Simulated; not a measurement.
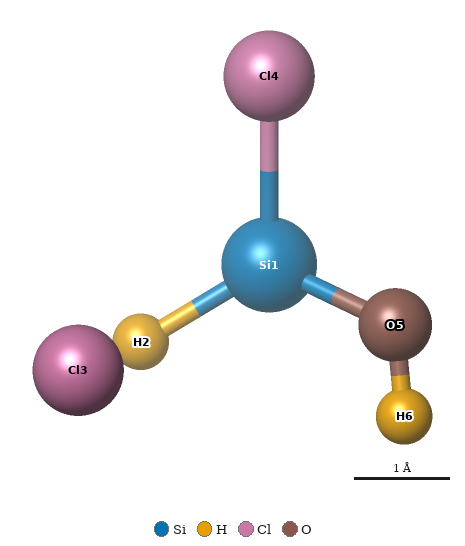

The input geometry (ball-and-stick view, seen on its broad side; atoms are numbered from 1 in the order of the input).

# Molecular dynamics, with input and output: SiH$_{2}$Cl$_{2}$O (part 1 of 3)

System: SiH$_{2}$Cl$_{2}$O.
Method: RKS BLYP-D4/def2-SVP.

It belongs to a series of runs on one base structure; here: dynamics from the highest image of the converged band. Figures and captions count atoms from 1; the log counts them from 0 in places.

**The input**
```yaml
crystal:
  periodic: [false, false, false]
  atoms:
    - { symbol: Si, position_ang: [-0.48565, 0.147565, 0.363582] }
    - { symbol: H, position_ang: [0.678842, 0.140787, 1.472935] }
    - { symbol: Cl, position_ang: [2.132741, -0.190996, 0.689654] }
    - { symbol: Cl, position_ang: [-0.697858, 1.707435, -0.993468] }
    - { symbol: O, position_ang: [-0.942107, -1.211472, -0.488872] }
    - { symbol: H, position_ang: [-0.799267, -2.062621, -0.029231] }
basis:
  gaussian: { orbitals: def2-SVP }
hamiltonian:
  xc: blyp
  dispersion: d4
md:
  timestep: 0.5
  n_steps: 200
  ensemble: nve
  temperature: 100.0
  initial_velocities: maxwell_boltzmann
  seed: 5930
```

Command:
```bash
dft run input.yaml --threads 1 --pin off --max-ram 2048MiB --backend cpu --events-out ev --progress --plain --runs-dir out
```

**Output**
```
Engine: dft, aarch64-unknown-linux-gnu
Functional definition: BLYP
  parameter beta = 0.0042
  parameter a = 0.04918
  parameter b = 0.132
  parameter c = 0.2533
  parameter d = 0.349
  exchange = b88_x(beta = beta)
  correlation = lyp_c(a = a, b = b, c = c, d = d)
845 factors; their error is unknown
mean field evaluation 1: about -34984.8985 eV, gradient 5.7e1 eV
mean field evaluation 2: about -34925.9799 eV, gradient 1.6e2 eV
mean field evaluation 4: about -34988.8315 eV, gradient 2.4e1 eV
mean field evaluation 8: about -34991.0724 eV, gradient 1.7e-1 eV
mean field evaluation 16: about -34991.0122 eV, gradient 2.3e-4 eV
mean field -34991.01223800 eV, -1285.8959819864 hartree, gradient 1.2e-5 eV, S^2 0.000000; 0 other end points of the search recorded, 0 dependent functions left out
the calculation of the forces begins
reference -34991.01252665 eV, -1285.8959925941 hartree; 29, 29 occupied and 49, 49 virtual orbitals, 845 factors
md step     0: t =     0.00 fs  T =   100.0 K  F+E_penalty+E_count = -34991.36539287 eV  E_kin = 0.051704 eV  conserved = -34991.31368887 eV  (28 SCF iters)
these checks for a lower state are left out or cut short: starts, cluster_reference, orbital_swaps, neighbouring_geometries, increment
845 factors; their error is unknown
mean field -34991.01150125 eV, -1285.8959549116 hartree, gradient 1.0e-5 eV, S^2 0.000000; 0 other end points of the search recorded, 0 dependent functions left out
the calculation of the forces begins
reference -34991.01178995 eV, -1285.8959655210 hartree; 29, 29 occupied and 49, 49 virtual orbitals, 845 factors
md step     1: t =     0.50 fs  T =    98.6 K  F+E_penalty+E_count = -34991.36463129 eV  E_kin = 0.050960 eV  conserved = -34991.31367139 eV  (32 SCF iters)
[... from here on the SCF iterations and repeated set-up lines of each step are left out, up to the last step ...]
md step     2: t =     1.00 fs  T =    94.8 K  F+E_penalty+E_count = -34991.36266540 eV  E_kin = 0.049032 eV  conserved = -34991.31363376 eV  (32 SCF iters)
md step     3: t =     1.50 fs  T =    89.9 K  F+E_penalty+E_count = -34991.36006597 eV  E_kin = 0.046475 eV  conserved = -34991.31359115 eV  (32 SCF iters)
md step     4: t =     2.00 fs  T =    84.9 K  F+E_penalty+E_count = -34991.35748212 eV  E_kin = 0.043921 eV  conserved = -34991.31356148 eV  (32 SCF iters)
md step     5: t =     2.50 fs  T =    80.9 K  F+E_penalty+E_count = -34991.35536499 eV  E_kin = 0.041809 eV  conserved = -34991.31355614 eV  (32 SCF iters)
md step     6: t =     3.00 fs  T =    77.8 K  F+E_penalty+E_count = -34991.35379583 eV  E_kin = 0.040223 eV  conserved = -34991.31357302 eV  (32 SCF iters)
md step     7: t =     3.50 fs  T =    75.3 K  F+E_penalty+E_count = -34991.35251726 eV  E_kin = 0.038919 eV  conserved = -34991.31359858 eV  (32 SCF iters)
md step     8: t =     4.00 fs  T =    72.6 K  F+E_penalty+E_count = -34991.35114137 eV  E_kin = 0.037526 eV  conserved = -34991.31361533 eV  (31 SCF iters)
md step     9: t =     4.50 fs  T =    69.2 K  F+E_penalty+E_count = -34991.34941070 eV  E_kin = 0.035798 eV  conserved = -34991.31361288 eV  (30 SCF iters)
md step    10: t =     5.00 fs  T =    65.3 K  F+E_penalty+E_count = -34991.34736377 eV  E_kin = 0.033772 eV  conserved = -34991.31359129 eV  (31 SCF iters)
md step    11: t =     5.50 fs  T =    61.5 K  F+E_penalty+E_count = -34991.34533644 eV  E_kin = 0.031776 eV  conserved = -34991.31356004 eV  (32 SCF iters)
md step    12: t =     6.00 fs  T =    58.6 K  F+E_penalty+E_count = -34991.34381701 eV  E_kin = 0.030284 eV  conserved = -34991.31353257 eV  (31 SCF iters)
md step    13: t =     6.50 fs  T =    57.5 K  F+E_penalty+E_count = -34991.34323607 eV  E_kin = 0.029715 eV  conserved = -34991.31352060 eV  (31 SCF iters)
md step    14: t =     7.00 fs  T =    58.5 K  F+E_penalty+E_count = -34991.34378239 eV  E_kin = 0.030253 eV  conserved = -34991.31352978 eV  (30 SCF iters)
md step    15: t =     7.50 fs  T =    61.4 K  F+E_penalty+E_count = -34991.34531328 eV  E_kin = 0.031755 eV  conserved = -34991.31355790 eV  (31 SCF iters)
md step    16: t =     8.00 fs  T =    65.4 K  F+E_penalty+E_count = -34991.34739046 eV  E_kin = 0.033795 eV  conserved = -34991.31359538 eV  (31 SCF iters)
md step    17: t =     8.50 fs  T =    69.2 K  F+E_penalty+E_count = -34991.34943217 eV  E_kin = 0.035804 eV  conserved = -34991.31362834 eV  (28 SCF iters)
md step    18: t =     9.00 fs  T =    72.1 K  F+E_penalty+E_count = -34991.35093172 eV  E_kin = 0.037288 eV  conserved = -34991.31364387 eV  (31 SCF iters)
md step    19: t =     9.50 fs  T =    73.5 K  F+E_penalty+E_count = -34991.35165810 eV  E_kin = 0.038022 eV  conserved = -34991.31363595 eV  (31 SCF iters)
md step    20: t =    10.00 fs  T =    73.8 K  F+E_penalty+E_count = -34991.35174438 eV  E_kin = 0.038134 eV  conserved = -34991.31360995 eV  (31 SCF iters)
md step    21: t =    10.50 fs  T =    73.5 K  F+E_penalty+E_count = -34991.35160212 eV  E_kin = 0.038021 eV  conserved = -34991.31358112 eV  (31 SCF iters)
md step    22: t =    11.00 fs  T =    73.7 K  F+E_penalty+E_count = -34991.35168556 eV  E_kin = 0.038119 eV  conserved = -34991.31356700 eV  (29 SCF iters)
md step    23: t =    11.50 fs  T =    74.7 K  F+E_penalty+E_count = -34991.35222396 eV  E_kin = 0.038647 eV  conserved = -34991.31357725 eV  (30 SCF iters)
md step    24: t =    12.00 fs  T =    76.3 K  F+E_penalty+E_count = -34991.35307633 eV  E_kin = 0.039469 eV  conserved = -34991.31360710 eV  (31 SCF iters)
md step    25: t =    12.50 fs  T =    77.7 K  F+E_penalty+E_count = -34991.35380076 eV  E_kin = 0.040160 eV  conserved = -34991.31364088 eV  (30 SCF iters)
md step    26: t =    13.00 fs  T =    77.8 K  F+E_penalty+E_count = -34991.35389466 eV  E_kin = 0.040234 eV  conserved = -34991.31366091 eV  (31 SCF iters)
md step    27: t =    13.50 fs  T =    76.2 K  F+E_penalty+E_count = -34991.35306687 eV  E_kin = 0.039410 eV  conserved = -34991.31365706 eV  (31 SCF iters)
md step    28: t =    14.00 fs  T =    73.0 K  F+E_penalty+E_count = -34991.35139682 eV  E_kin = 0.037766 eV  conserved = -34991.31363057 eV  (31 SCF iters)
md step    29: t =    14.50 fs  T =    69.1 K  F+E_penalty+E_count = -34991.34931800 eV  E_kin = 0.035726 eV  conserved = -34991.31359197 eV  (31 SCF iters)
md step    30: t =    15.00 fs  T =    65.6 K  F+E_penalty+E_count = -34991.34745678 eV  E_kin = 0.033901 eV  conserved = -34991.31355542 eV  (31 SCF iters)
md step    31: t =    15.50 fs  T =    63.6 K  F+E_penalty+E_count = -34991.34641232 eV  E_kin = 0.032880 eV  conserved = -34991.31353218 eV  (31 SCF iters)
md step    32: t =    16.00 fs  T =    63.9 K  F+E_penalty+E_count = -34991.34657180 eV  E_kin = 0.033044 eV  conserved = -34991.31352805 eV  (31 SCF iters)
md step    33: t =    16.50 fs  T =    66.7 K  F+E_penalty+E_count = -34991.34801940 eV  E_kin = 0.034479 eV  conserved = -34991.31354084 eV  (31 SCF iters)
md step    34: t =    17.00 fs  T =    71.6 K  F+E_penalty+E_count = -34991.35056796 eV  E_kin = 0.037006 eV  conserved = -34991.31356218 eV  (31 SCF iters)
md step    35: t =    17.50 fs  T =    78.0 K  F+E_penalty+E_count = -34991.35389462 eV  E_kin = 0.040315 eV  conserved = -34991.31357988 eV  (31 SCF iters)
md step    36: t =    18.00 fs  T =    85.4 K  F+E_penalty+E_count = -34991.35773105 eV  E_kin = 0.044148 eV  conserved = -34991.31358344 eV  (28 SCF iters)
md step    37: t =    18.50 fs  T =    93.7 K  F+E_penalty+E_count = -34991.36202509 eV  E_kin = 0.048455 eV  conserved = -34991.31356963 eV  (31 SCF iters)
md step    38: t =    19.00 fs  T =   103.4 K  F+E_penalty+E_count = -34991.36698812 eV  E_kin = 0.053442 eV  conserved = -34991.31354564 eV  (31 SCF iters)
md step    39: t =    19.50 fs  T =   115.0 K  F+E_penalty+E_count = -34991.37298231 eV  E_kin = 0.059455 eV  conserved = -34991.31352688 eV  (30 SCF iters)
md step    40: t =    20.00 fs  T =   129.1 K  F+E_penalty+E_count = -34991.38028448 eV  E_kin = 0.066755 eV  conserved = -34991.31352902 eV  (30 SCF iters)
md step    41: t =    20.50 fs  T =   145.6 K  F+E_penalty+E_count = -34991.38884819 eV  E_kin = 0.075290 eV  conserved = -34991.31355845 eV  (30 SCF iters)
md step    42: t =    21.00 fs  T =   163.6 K  F+E_penalty+E_count = -34991.39820824 eV  E_kin = 0.084601 eV  conserved = -34991.31360753 eV  (30 SCF iters)
md step    43: t =    21.50 fs  T =   181.7 K  F+E_penalty+E_count = -34991.40759745 eV  E_kin = 0.093939 eV  conserved = -34991.31365841 eV  (29 SCF iters)
md step    44: t =    22.00 fs  T =   198.3 K  F+E_penalty+E_count = -34991.41621979 eV  E_kin = 0.102527 eV  conserved = -34991.31369253 eV  (29 SCF iters)
md step    45: t =    22.50 fs  T =   212.4 K  F+E_penalty+E_count = -34991.42353641 eV  E_kin = 0.109837 eV  conserved = -34991.31369943 eV  (30 SCF iters)
md step    46: t =    23.00 fs  T =   223.9 K  F+E_penalty+E_count = -34991.42942908 eV  E_kin = 0.115748 eV  conserved = -34991.31368064 eV  (29 SCF iters)
md step    47: t =    23.50 fs  T =   233.1 K  F+E_penalty+E_count = -34991.43418457 eV  E_kin = 0.120538 eV  conserved = -34991.31364628 eV  (29 SCF iters, 3 dispersion substeps)
md step    48: t =    24.00 fs  T =   241.2 K  F+E_penalty+E_count = -34991.43833577 eV  E_kin = 0.124726 eV  conserved = -34991.31360940 eV  (30 SCF iters, 3 dispersion substeps)
md step    49: t =    24.50 fs  T =   249.2 K  F+E_penalty+E_count = -34991.44244652 eV  E_kin = 0.128865 eV  conserved = -34991.31358180 eV  (30 SCF iters, 3 dispersion substeps)
md step    50: t =    25.00 fs  T =   257.9 K  F+E_penalty+E_count = -34991.44692677 eV  E_kin = 0.133357 eV  conserved = -34991.31356938 eV  (29 SCF iters, 3 dispersion substeps)
md step    51: t =    25.50 fs  T =   267.6 K  F+E_penalty+E_count = -34991.45194289 eV  E_kin = 0.138372 eV  conserved = -34991.31357110 eV  (30 SCF iters, 3 dispersion substeps)
md step    52: t =    26.00 fs  T =   278.2 K  F+E_penalty+E_count = -34991.45744272 eV  E_kin = 0.143863 eV  conserved = -34991.31357973 eV  (29 SCF iters, 3 dispersion substeps)
md step    53: t =    26.50 fs  T =   289.5 K  F+E_penalty+E_count = -34991.46327731 eV  E_kin = 0.149692 eV  conserved = -34991.31358485 eV  (30 SCF iters, 3 dispersion substeps)
md step    54: t =    27.00 fs  T =   301.3 K  F+E_penalty+E_count = -34991.46936697 eV  E_kin = 0.155790 eV  conserved = -34991.31357743 eV  (29 SCF iters, 3 dispersion substeps)
md step    55: t =    27.50 fs  T =   313.9 K  F+E_penalty+E_count = -34991.47583749 eV  E_kin = 0.162282 eV  conserved = -34991.31355526 eV  (29 SCF iters, 3 dispersion substeps)
md step    56: t =    28.00 fs  T =   327.9 K  F+E_penalty+E_count = -34991.48304743 eV  E_kin = 0.169521 eV  conserved = -34991.31352607 eV  (29 SCF iters, 3 dispersion substeps)
md step    57: t =    28.50 fs  T =   344.2 K  F+E_penalty+E_count = -34991.49146212 eV  E_kin = 0.177956 eV  conserved = -34991.31350644 eV  (30 SCF iters, 3 dispersion substeps)
md step    58: t =    29.00 fs  T =   363.4 K  F+E_penalty+E_count = -34991.50140073 eV  E_kin = 0.187887 eV  conserved = -34991.31351368 eV  (30 SCF iters, 3 dispersion substeps)
md step    59: t =    29.50 fs  T =   385.3 K  F+E_penalty+E_count = -34991.51277165 eV  E_kin = 0.199215 eV  conserved = -34991.31355695 eV  (29 SCF iters, 3 dispersion substeps)
md step    60: t =    30.00 fs  T =   408.7 K  F+E_penalty+E_count = -34991.52493973 eV  E_kin = 0.211310 eV  conserved = -34991.31363018 eV  (29 SCF iters, 3 dispersion substeps)
md step    61: t =    30.50 fs  T =   431.5 K  F+E_penalty+E_count = -34991.53682319 eV  E_kin = 0.223109 eV  conserved = -34991.31371387 eV  (29 SCF iters, 3 dispersion substeps)
md step    62: t =    31.00 fs  T =   451.4 K  F+E_penalty+E_count = -34991.54719867 eV  E_kin = 0.233417 eV  conserved = -34991.31378206 eV  (29 SCF iters, 3 dispersion substeps)
md step    63: t =    31.50 fs  T =   466.7 K  F+E_penalty+E_count = -34991.55510087 eV  E_kin = 0.241288 eV  conserved = -34991.31381244 eV  (29 SCF iters, 3 dispersion substeps)
md step    64: t =    32.00 fs  T =   476.5 K  F+E_penalty+E_count = -34991.56016799 eV  E_kin = 0.246376 eV  conserved = -34991.31379225 eV  (28 SCF iters, 3 dispersion substeps)
md step    65: t =    32.50 fs  T =   481.8 K  F+E_penalty+E_count = -34991.56282696 eV  E_kin = 0.249104 eV  conserved = -34991.31372297 eV  (29 SCF iters, 3 dispersion substeps)
md step    66: t =    33.00 fs  T =   484.8 K  F+E_penalty+E_count = -34991.56425725 eV  E_kin = 0.250637 eV  conserved = -34991.31362069 eV  (29 SCF iters, 3 dispersion substeps)
md step    67: t =    33.50 fs  T =   488.6 K  F+E_penalty+E_count = -34991.56612417 eV  E_kin = 0.252610 eV  conserved = -34991.31351432 eV  (29 SCF iters, 3 dispersion substeps)
md step    68: t =    34.00 fs  T =   496.4 K  F+E_penalty+E_count = -34991.57012034 eV  E_kin = 0.256682 eV  conserved = -34991.31343870 eV  (29 SCF iters, 3 dispersion substeps)
md step    69: t =    34.50 fs  T =   510.6 K  F+E_penalty+E_count = -34991.57742871 eV  E_kin = 0.264006 eV  conserved = -34991.31342252 eV  (30 SCF iters, 3 dispersion substeps)
md step    70: t =    35.00 fs  T =   531.5 K  F+E_penalty+E_count = -34991.58829363 eV  E_kin = 0.274819 eV  conserved = -34991.31347495 eV  (29 SCF iters, 3 dispersion substeps)
md step    71: t =    35.50 fs  T =   557.6 K  F+E_penalty+E_count = -34991.60189458 eV  E_kin = 0.288315 eV  conserved = -34991.31357928 eV  (29 SCF iters, 3 dispersion substeps)
md step    72: t =    36.00 fs  T =   585.9 K  F+E_penalty+E_count = -34991.61661183 eV  E_kin = 0.302913 eV  conserved = -34991.31369882 eV  (29 SCF iters, 3 dispersion substeps)
md step    73: t =    36.50 fs  T =   612.7 K  F+E_penalty+E_count = -34991.63058906 eV  E_kin = 0.316796 eV  conserved = -34991.31379355 eV  (29 SCF iters, 3 dispersion substeps)
md step    74: t =    37.00 fs  T =   635.4 K  F+E_penalty+E_count = -34991.64234411 eV  E_kin = 0.328506 eV  conserved = -34991.31383781 eV  (29 SCF iters, 3 dispersion substeps)
md step    75: t =    37.50 fs  T =   652.4 K  F+E_penalty+E_count = -34991.65116330 eV  E_kin = 0.337334 eV  conserved = -34991.31382938 eV  (29 SCF iters, 3 dispersion substeps)
md step    76: t =    38.00 fs  T =   664.1 K  F+E_penalty+E_count = -34991.65714565 eV  E_kin = 0.343361 eV  conserved = -34991.31378473 eV  (29 SCF iters, 3 dispersion substeps)
md step    77: t =    38.50 fs  T =   671.6 K  F+E_penalty+E_count = -34991.66096028 eV  E_kin = 0.347234 eV  conserved = -34991.31372626 eV  (29 SCF iters, 3 dispersion substeps)
md step    78: t =    39.00 fs  T =   676.6 K  F+E_penalty+E_count = -34991.66350935 eV  E_kin = 0.349839 eV  conserved = -34991.31367010 eV  (29 SCF iters, 3 dispersion substeps)
md step    79: t =    39.50 fs  T =   680.9 K  F+E_penalty+E_count = -34991.66568217 eV  E_kin = 0.352061 eV  conserved = -34991.31362091 eV  (29 SCF iters, 3 dispersion substeps)
md step    80: t =    40.00 fs  T =   686.0 K  F+E_penalty+E_count = -34991.66827183 eV  E_kin = 0.354695 eV  conserved = -34991.31357688 eV  (29 SCF iters, 3 dispersion substeps)
md step    81: t =    40.50 fs  T =   693.3 K  F+E_penalty+E_count = -34991.67199035 eV  E_kin = 0.358453 eV  conserved = -34991.31353739 eV  (28 SCF iters, 3 dispersion substeps)
md step    82: t =    41.00 fs  T =   703.9 K  F+E_penalty+E_count = -34991.67746894 eV  E_kin = 0.363961 eV  conserved = -34991.31350801 eV  (30 SCF iters, 3 dispersion substeps)
md step    83: t =    41.50 fs  T =   718.8 K  F+E_penalty+E_count = -34991.68516810 eV  E_kin = 0.371668 eV  conserved = -34991.31349996 eV  (29 SCF iters, 3 dispersion substeps)
md step    84: t =    42.00 fs  T =   738.2 K  F+E_penalty+E_count = -34991.69520528 eV  E_kin = 0.381680 eV  conserved = -34991.31352517 eV  (30 SCF iters, 3 dispersion substeps)
md step    85: t =    42.50 fs  T =   761.2 K  F+E_penalty+E_count = -34991.70717525 eV  E_kin = 0.393586 eV  conserved = -34991.31358951 eV  (30 SCF iters, 3 dispersion substeps)
md step    86: t =    43.00 fs  T =   786.0 K  F+E_penalty+E_count = -34991.72006554 eV  E_kin = 0.406378 eV  conserved = -34991.31368775 eV  (30 SCF iters, 3 dispersion substeps)
md step    87: t =    43.50 fs  T =   809.5 K  F+E_penalty+E_count = -34991.73235152 eV  E_kin = 0.418552 eV  conserved = -34991.31379964 eV  (29 SCF iters, 3 dispersion substeps)
md step    88: t =    44.00 fs  T =   828.6 K  F+E_penalty+E_count = -34991.74231654 eV  E_kin = 0.428424 eV  conserved = -34991.31389292 eV  (29 SCF iters, 3 dispersion substeps)
md step    89: t =    44.50 fs  T =   840.6 K  F+E_penalty+E_count = -34991.74855917 eV  E_kin = 0.434629 eV  conserved = -34991.31393049 eV  (29 SCF iters, 3 dispersion substeps)
md step    90: t =    45.00 fs  T =   844.6 K  F+E_penalty+E_count = -34991.75055929 eV  E_kin = 0.436674 eV  conserved = -34991.31388539 eV  (28 SCF iters, 3 dispersion substeps)
md step    91: t =    45.50 fs  T =   841.9 K  F+E_penalty+E_count = -34991.74907537 eV  E_kin = 0.435318 eV  conserved = -34991.31375760 eV  (29 SCF iters, 3 dispersion substeps)
```

Timing: the BLYP-D4/def2-SVP dynamics run behind this (6 atoms in its input) took 5.6 min on one thread of Arm Neoverse V2, with a peak memory of 0.15 GiB. The host was shared with other jobs. The program was a development build.
